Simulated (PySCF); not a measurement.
SiCl₄ (charge +1): geometry relaxation

SiCl₄, charge +1, multiplicity 2, SMILES Cl[Si](Cl)(Cl)[Cl+], computed with PBE0-D3(BJ)/ma-def2-SVP geometry optimisation, gas phase (PySCF 2.14.0).

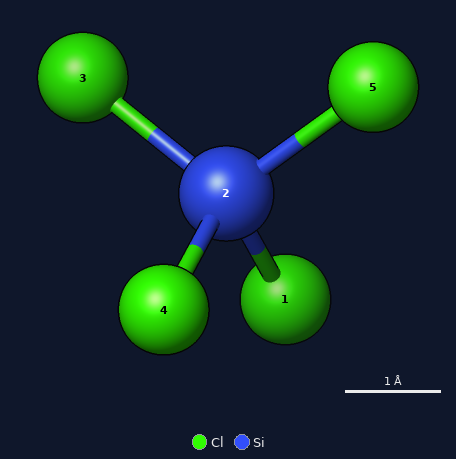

Figure 1. The input geometry (ball-and-stick view, seen at a tilt; atoms are numbered from 1 in the order of the input).

The input
```
{"job": {"xc": "PBE0", "basis": "ma-def2-SVP", "d3": "d3bj", "grid": 1, "kind": "geom"}, "charge": 1, "multiplicity": 2}
Cl    -1.156868    -1.169421    -1.189481
Si     0.007927     0.002459    -0.012843
Cl    -0.707540     1.899749    -0.023152
Cl    -0.011481    -0.711652     1.884480
Cl     1.906421    -0.008330    -0.725780
```

The first line tells a small driver script what to run in PySCF; the rest is the geometry in Å.

Command:
```bash
OMP_NUM_THREADS=1 python <driver script> task.json out
```

What the program printed
```
step   0  E = -2128.70036082  max force = 0.002766
step   1  E = -2128.70054126  max force = 0.002187
step   2  E = -2128.70092922  max force = 0.000514
step   3  E = -2128.70091380  max force = 0.000589
step   4  E = -2128.70092558  max force = 0.000411
step   5  E = -2128.70093132  max force = 0.000745
step   6  E = -2128.70093472  max force = 0.000991
step   7  E = -2128.70093907  max force = 0.001192
step   8  E = -2128.70094498  max force = 0.001392
step   9  E = -2128.70095303  max force = 0.001617
step  10  E = -2128.70096404  max force = 0.001878
step  11  E = -2128.70097915  max force = 0.002184
step  12  E = -2128.70100004  max force = 0.002546
step  13  E = -2128.70102921  max force = 0.002978
step  14  E = -2128.70107054  max force = 0.003524
step  15  E = -2128.70113074  max force = 0.004186
step  16  E = -2128.70122088  max force = 0.005029
step  17  E = -2128.70136184  max force = 0.006149
step  18  E = -2128.70159621  max force = 0.007703
step  19  E = -2128.70201699  max force = 0.009892
step  20  E = -2128.70281853  max force = 0.012251
step  21  E = -2128.70420037  max force = 0.013365
step  22  E = -2128.70600607  max force = 0.013038
step  23  E = -2128.70758657  max force = 0.010603
step  24  E = -2128.70573816  max force = 0.013490
step  25  E = -2128.70835166  max force = 0.004656
step  26  E = -2128.70848097  max force = 0.001225
step  27  E = -2128.70848730  max force = 0.000223
optimisation converged
```

Trajectory as extended XYZ (Å, eV, eV/Å), 28 frames, from step=0 to step=27
```
5
Properties=species:S:1:pos:R:3:forces:R:3 step=0 energy=-57924.88724
Cl   -1.1569   -1.1694   -1.1895    0.0237  -0.1422  -0.0173
Si    0.0079    0.0025   -0.0128   -0.0076  -0.0069  -0.0109
Cl   -0.7075    1.8998   -0.0232    0.0581   0.1230   0.0724
Cl   -0.0115   -0.7117    1.8845   -0.1182  -0.0214   0.0931
Cl    1.9064   -0.0083   -0.7258    0.0440   0.0474  -0.1374
5
Properties=species:S:1:pos:R:3:forces:R:3 step=1 energy=-57924.89215
Cl   -1.0936   -1.2621   -1.1629   -0.0712   0.0896  -0.0268
Si    0.0067    0.0023   -0.0135    0.0039  -0.0009   0.0074
Cl   -0.6228    1.9347    0.0474   -0.0793  -0.0373  -0.0703
Cl   -0.1215   -0.6996    1.8904    0.1125  -0.0122  -0.0058
Cl    1.8696    0.0376   -0.8283    0.0341  -0.0393   0.0954
5
Properties=species:S:1:pos:R:3:forces:R:3 step=2 energy=-57924.90271
Cl   -1.1569   -1.2079   -1.1586    0.0146   0.0216   0.0085
Si    0.0075    0.0016   -0.0135   -0.0019  -0.0051  -0.0002
Cl   -0.6577    1.9224    0.0380    0.0013  -0.0265  -0.0064
Cl   -0.0288   -0.7203    1.8865    0.0035   0.0134  -0.0221
Cl    1.8743    0.0169   -0.8193   -0.0175  -0.0034   0.0203
5
Properties=species:S:1:pos:R:3:forces:R:3 step=3 energy=-57924.90229
Cl   -1.0758   -1.2355   -1.2078   -0.0115  -0.0097  -0.0009
Si    0.0053   -0.0023   -0.0120   -0.0119  -0.0246   0.0044
Cl   -0.6785    1.9116   -0.0555    0.0123   0.0248   0.0163
Cl   -0.1328   -0.6718    1.8999    0.0027  -0.0038   0.0105
Cl    1.9208    0.0107   -0.6916    0.0085   0.0133  -0.0303
5
Properties=species:S:1:pos:R:3:forces:R:3 step=4 energy=-57924.90261
Cl   -1.1385   -1.2066   -1.1788   -0.0027   0.0006  -0.0029
Si    0.0057   -0.0029   -0.0129   -0.0091  -0.0211  -0.0004
Cl   -0.6576    1.9195    0.0170    0.0031   0.0086  -0.0019
Cl   -0.0580   -0.7083    1.8900    0.0042   0.0031   0.0053
Cl    1.8873    0.0110   -0.7823    0.0044   0.0089  -0.0001
5
Properties=species:S:1:pos:R:3:forces:R:3 step=5 energy=-57924.90276
Cl   -1.1401   -1.2068   -1.1799    0.0040   0.0088   0.0019
Si    0.0043   -0.0056   -0.0129   -0.0168  -0.0383   0.0014
Cl   -0.6553    1.9192    0.0161    0.0032   0.0105  -0.0012
Cl   -0.0571   -0.7079    1.8910    0.0049   0.0087  -0.0012
Cl    1.8870    0.0139   -0.7813    0.0047   0.0102  -0.0009
5
Properties=species:S:1:pos:R:3:forces:R:3 step=6 energy=-57924.90286
Cl   -1.1408   -1.2068   -1.1809    0.0080   0.0132   0.0059
Si    0.0037   -0.0071   -0.0128   -0.0225  -0.0510   0.0020
Cl   -0.6540    1.9186    0.0159    0.0014   0.0169  -0.0011
Cl   -0.0566   -0.7072    1.8918    0.0051   0.0102  -0.0043
Cl    1.8866    0.0152   -0.7809    0.0079   0.0106  -0.0024
5
Properties=species:S:1:pos:R:3:forces:R:3 step=7 energy=-57924.90297
Cl   -1.1414   -1.2067   -1.1818    0.0103   0.0162   0.0078
Si    0.0030   -0.0087   -0.0128   -0.0271  -0.0613   0.0023
Cl   -0.6528    1.9182    0.0157    0.0012   0.0211  -0.0013
Cl   -0.0562   -0.7065    1.8925    0.0057   0.0119  -0.0058
Cl    1.8863    0.0166   -0.7806    0.0099   0.0121  -0.0030
5
Properties=species:S:1:pos:R:3:forces:R:3 step=8 energy=-57924.90314
Cl   -1.1421   -1.2066   -1.1828    0.0121   0.0191   0.0093
Si    0.0022   -0.0106   -0.0127   -0.0320  -0.0716   0.0030
Cl   -0.6514    1.9177    0.0154    0.0015   0.0249  -0.0016
Cl   -0.0556   -0.7058    1.8932    0.0065   0.0136  -0.0070
Cl    1.8859    0.0181   -0.7802    0.0118   0.0140  -0.0036
5
Properties=species:S:1:pos:R:3:forces:R:3 step=9 energy=-57924.90335
Cl   -1.1429   -1.2065   -1.1839    0.0140   0.0222   0.0108
Si    0.0012   -0.0129   -0.0126   -0.0376  -0.0832   0.0039
Cl   -0.6498    1.9172    0.0152    0.0021   0.0291  -0.0021
Cl   -0.0551   -0.7050    1.8941    0.0074   0.0156  -0.0084
Cl    1.8854    0.0199   -0.7797    0.0140   0.0163  -0.0042
5
Properties=species:S:1:pos:R:3:forces:R:3 step=10 energy=-57924.90365
Cl   -1.1438   -1.2063   -1.1851    0.0162   0.0257   0.0126
Si    0.0001   -0.0154   -0.0124   -0.0444  -0.0966   0.0051
Cl   -0.6479    1.9166    0.0148    0.0029   0.0339  -0.0027
Cl   -0.0544   -0.7041    1.8950    0.0086   0.0178  -0.0101
Cl    1.8849    0.0220   -0.7792    0.0167   0.0192  -0.0049
5
Properties=species:S:1:pos:R:3:forces:R:3 step=11 energy=-57924.90407
Cl   -1.1449   -1.2062   -1.1866    0.0188   0.0299   0.0147
Si   -0.0013   -0.0184   -0.0123   -0.0527  -0.1123   0.0069
Cl   -0.6456    1.9160    0.0143    0.0040   0.0395  -0.0037
Cl   -0.0537   -0.7031    1.8962    0.0100   0.0202  -0.0122
Cl    1.8843    0.0245   -0.7786    0.0200   0.0227  -0.0057
5
Properties=species:S:1:pos:R:3:forces:R:3 step=12 energy=-57924.90463
Cl   -1.1462   -1.2061   -1.1882    0.0218   0.0347   0.0172
Si   -0.0028   -0.0218   -0.0120   -0.0631  -0.1309   0.0097
Cl   -0.6429    1.9152    0.0136    0.0056   0.0462  -0.0051
Cl   -0.0528   -0.7021    1.8974    0.0117   0.0230  -0.0149
Cl    1.8835    0.0275   -0.7779    0.0241   0.0270  -0.0069
5
Properties=species:S:1:pos:R:3:forces:R:3 step=13 energy=-57924.90543
Cl   -1.1477   -1.2060   -1.1900    0.0253   0.0404   0.0202
Si   -0.0047   -0.0259   -0.0116   -0.0762  -0.1531   0.0139
Cl   -0.6395    1.9144    0.0127    0.0079   0.0542  -0.0072
Cl   -0.0517   -0.7010    1.8989    0.0138   0.0260  -0.0186
Cl    1.8826    0.0312   -0.7770    0.0293   0.0325  -0.0084
5
Properties=species:S:1:pos:R:3:forces:R:3 step=14 energy=-57924.90655
Cl   -1.1496   -1.2058   -1.1920    0.0296   0.0473   0.0237
Si   -0.0070   -0.0306   -0.0111   -0.0937  -0.1812   0.0206
Cl   -0.6355    1.9135    0.0113    0.0111   0.0644  -0.0103
Cl   -0.0505   -0.7000    1.9006    0.0166   0.0296  -0.0236
Cl    1.8814    0.0357   -0.7759    0.0365   0.0399  -0.0105
5
Properties=species:S:1:pos:R:3:forces:R:3 step=15 energy=-57924.90819
Cl   -1.1518   -1.2058   -1.1942    0.0347   0.0555   0.0279
Si   -0.0097   -0.0362   -0.0103   -0.1164  -0.2153   0.0313
Cl   -0.6304    1.9125    0.0095    0.0158   0.0766  -0.0150
Cl   -0.0490   -0.6991    1.9026    0.0202   0.0336  -0.0308
Cl    1.8798    0.0413   -0.7745    0.0456   0.0495  -0.0135
5
Properties=species:S:1:pos:R:3:forces:R:3 step=16 energy=-57924.91064
Cl   -1.1545   -1.2057   -1.1967    0.0410   0.0656   0.0330
Si   -0.0132   -0.0429   -0.0092   -0.1472  -0.2586   0.0485
Cl   -0.6239    1.9115    0.0067    0.0230   0.0921  -0.0224
Cl   -0.0472   -0.6985    1.9050    0.0251   0.0381  -0.0414
Cl    1.8777    0.0484   -0.7728    0.0581   0.0628  -0.0177
5
Properties=species:S:1:pos:R:3:forces:R:3 step=17 energy=-57924.91448
Cl   -1.1579   -1.2057   -1.1995    0.0486   0.0781   0.0387
Si   -0.0176   -0.0510   -0.0074   -0.1900  -0.3162   0.0769
Cl   -0.6155    1.9103    0.0027    0.0340   0.1128  -0.0342
Cl   -0.0450   -0.6984    1.9079    0.0318   0.0432  -0.0573
Cl    1.8748    0.0577   -0.7706    0.0757   0.0821  -0.0241
5
Properties=species:S:1:pos:R:3:forces:R:3 step=18 energy=-57924.92086
Cl   -1.1621   -1.2059   -1.2026    0.0581   0.0947   0.0458
Si   -0.0234   -0.0610   -0.0046   -0.2515  -0.3961   0.1242
Cl   -0.6041    1.9090   -0.0035    0.0517   0.1408  -0.0538
Cl   -0.0421   -0.6994    1.9115    0.0413   0.0490  -0.0828
Cl    1.8707    0.0701   -0.7678    0.1003   0.1116  -0.0334
5
Properties=species:S:1:pos:R:3:forces:R:3 step=19 energy=-57924.93231
Cl   -1.1678   -1.2062   -1.2060    0.0680   0.1153   0.0543
Si   -0.0313   -0.0736   -0.0002   -0.3380  -0.5087   0.2045
Cl   -0.5882    1.9076   -0.0131    0.0808   0.1802  -0.0872
Cl   -0.0384   -0.7024    1.9160    0.0541   0.0545  -0.1247
Cl    1.8645    0.0874   -0.7638    0.1351   0.1587  -0.0469
5
Properties=species:S:1:pos:R:3:forces:R:3 step=20 energy=-57924.95412
Cl   -1.1757   -1.2070   -1.2093    0.0707   0.1280   0.0638
Si   -0.0423   -0.0900    0.0069   -0.4292  -0.6300   0.3224
Cl   -0.5647    1.9059   -0.0285    0.1245   0.2245  -0.1360
Cl   -0.0333   -0.7089    1.9219    0.0614   0.0527  -0.1853
Cl    1.8549    0.1128   -0.7580    0.1726   0.2247  -0.0649
5
Properties=species:S:1:pos:R:3:forces:R:3 step=21 energy=-57924.99172
Cl   -1.1867   -1.2089   -1.2111    0.0647   0.1097   0.0723
Si   -0.0568   -0.1105    0.0178   -0.4679  -0.6872   0.4118
Cl   -0.5300    1.9035   -0.0526    0.1732   0.2482  -0.1659
Cl   -0.0276   -0.7215    1.9287    0.0408   0.0444  -0.2288
Cl    1.8400    0.1502   -0.7499    0.1891   0.2851  -0.0893
5
Properties=species:S:1:pos:R:3:forces:R:3 step=22 energy=-57925.04085
Cl   -1.1991   -1.2147   -1.2097    0.0613   0.0842   0.0809
Si   -0.0730   -0.1335    0.0309   -0.4587  -0.6705   0.3881
Cl   -0.4828    1.9003   -0.0816    0.1930   0.2450  -0.1581
Cl   -0.0256   -0.7389    1.9357    0.0151   0.0364  -0.2101
Cl    1.8195    0.1996   -0.7424    0.1894   0.3048  -0.1008
5
Properties=species:S:1:pos:R:3:forces:R:3 step=23 energy=-57925.08386
Cl   -1.2111   -1.2237   -1.2065    0.0521   0.0572   0.0774
Si   -0.0887   -0.1561    0.0430   -0.3783  -0.5453   0.2866
Cl   -0.4304    1.8957   -0.1091    0.1285   0.2291  -0.1151
Cl   -0.0277   -0.7561    1.9423   -0.0004   0.0228  -0.1542
Cl    1.7967    0.2531   -0.7367    0.1982   0.2361  -0.0947
5
Properties=species:S:1:pos:R:3:forces:R:3 step=24 energy=-57925.03356
Cl   -1.2446   -1.2512   -1.1902   -0.0212  -0.0443  -0.0283
Si   -0.1292   -0.2141    0.0721    0.1363   0.2267  -0.1673
Cl   -0.2825    1.8800   -0.1832   -0.6937   0.3884   0.2137
Cl   -0.0384   -0.8051    1.9546   -0.0085  -0.0293   0.1098
Cl    1.7336    0.4032   -0.7204    0.5871  -0.5416  -0.1279
5
Properties=species:S:1:pos:R:3:forces:R:3 step=25 energy=-57925.10468
Cl   -1.2278   -1.2376   -1.1983    0.0154   0.0042   0.0247
Si   -0.1091   -0.1857    0.0578   -0.1259  -0.1665   0.0624
Cl   -0.3588    1.8901   -0.1453   -0.1227   0.1969   0.0057
Cl   -0.0333   -0.7806    1.9484   -0.0063  -0.0040  -0.0221
Cl    1.7680    0.3266   -0.7296    0.2394  -0.0307  -0.0706
5
Properties=species:S:1:pos:R:3:forces:R:3 step=26 energy=-57925.10820
Cl   -1.2269   -1.2353   -1.1952    0.0084   0.0010   0.0000
Si   -0.1063   -0.1807    0.0559   -0.0556  -0.0630   0.0239
Cl   -0.3785    1.8989   -0.1405    0.0063   0.0268  -0.0157
Cl   -0.0327   -0.7807    1.9445    0.0015   0.0029   0.0008
Cl    1.7834    0.3106   -0.7317    0.0395   0.0324  -0.0091
5
Properties=species:S:1:pos:R:3:forces:R:3 step=27 energy=-57925.10837
Cl   -1.2290   -1.2360   -1.1944    0.0064  -0.0042  -0.0057
Si   -0.1082   -0.1831    0.0570   -0.0115  -0.0031  -0.0019
Cl   -0.3748    1.8996   -0.1436   -0.0037  -0.0035  -0.0045
Cl   -0.0326   -0.7831    1.9450    0.0003   0.0026   0.0079
Cl    1.7835    0.3154   -0.7310    0.0085   0.0083   0.0042
```

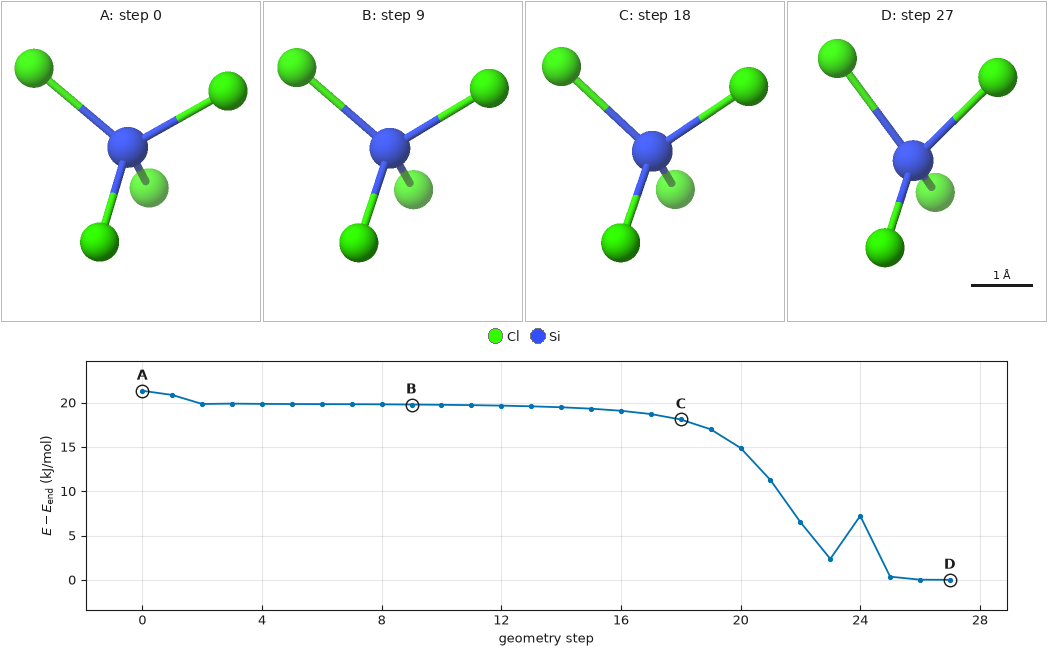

Figure 2. Frames of the relaxation (ball-and-stick view, seen at a tilt) above the curves, on which the letters mark them (steps are counted from 0).

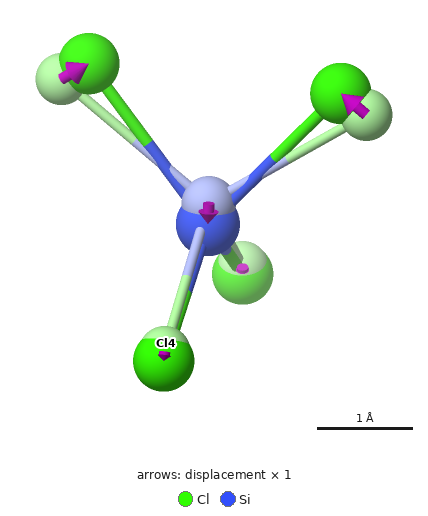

Figure 3. Start (faint) and end (solid) with the displacements as pink arrows, at true length (ball-and-stick view, seen at a tilt). The two geometries are laid on each other by the best rigid fit. The largest moves after the best rigid fit, 0.35 Å, are those of Cl3 and Cl5. By element the largest moves are Cl 0.35 Å, Si 0.23 Å. Distances before and after: Si2–Cl3 2.028 → 2.109 Å, Cl1–Si2 2.028 → 1.983 Å. Among the angles that change: Cl3–Si2–Cl5 109.5° → 81.1°, Cl1–Si2–Cl4 109.5° → 117.5°, Cl1–Si2–Cl5 109.3° → 113.4°. Over 27 geometry steps the energy falls by 21.3 kJ/mol. The largest force component goes from 0.14 to 0.011 eV/Å. (Atoms are counted from 1 in the order of the input.)

Summary

- outcome: converged
- total energy: −2128.708487 hartree
- ⟨S²⟩: 0.754
- point group: C2v
- hardware: 1 CPU thread, shared host
- wall time: 6.6 min
- peak memory: 0.54 GiB

Hardware: one thread of Arm Neoverse N1. The machine was shared with other jobs.
